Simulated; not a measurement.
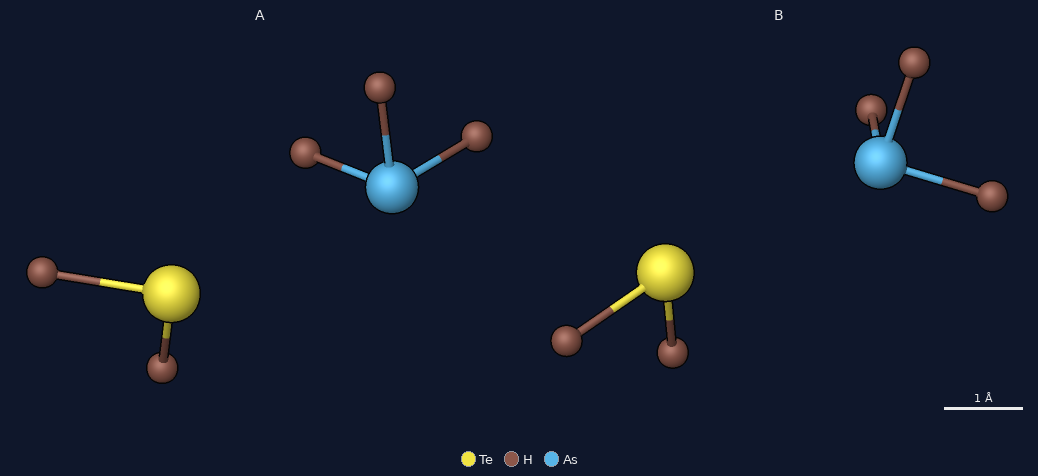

Two geometries of AsH$_{5}$Te, drawn at one scale. One is the start of a relaxation, the other its converged end. Style: ball-and-stick. Shown from a free direction.

These are results of RKS PBE0-D4/def2-TZVP, not measurements. Set-up: force threshold 0.005 eV/Å; at most 200 steps.

Question: Which one is relaxed?

Answer: Structure B is the relaxed one. The energy falls by 0.036 eV in 35 accepted moves (43 points after the start). The largest force component goes from 0.47 to 0.0017 eV/Å. The line search rejected the trial steps at points 9, 12, 15, 22, 25, 31, 33, 35 of the run, counted from 0. The forces were under the threshold at step 20 (counted from 0), but the run went on from there. An H atom moves most after the best rigid fit: 1.05 Å. Largest moves by element: H 1.05 Å, As 0.52 Å, Te 0.44 Å. Some distances before and after: H–Te 1.679 → 1.653 Å, As–H 1.545 → 1.520 Å.

Limits of the set-up: the start holds two separate molecules, 3.7 Å apart at their closest, whose relative position is a soft coordinate.

Time and hardware: the PBE0-D4/def2-TZVP relaxation behind this (7 atoms in its input) took 49 s on 4 threads of Intel Xeon Platinum 8488C. Command: `dft run in.yaml --threads 4 --pin off --events-out ev --progress --plain --max-ram 9574MiB`. The host was shared, and the program was a development build.
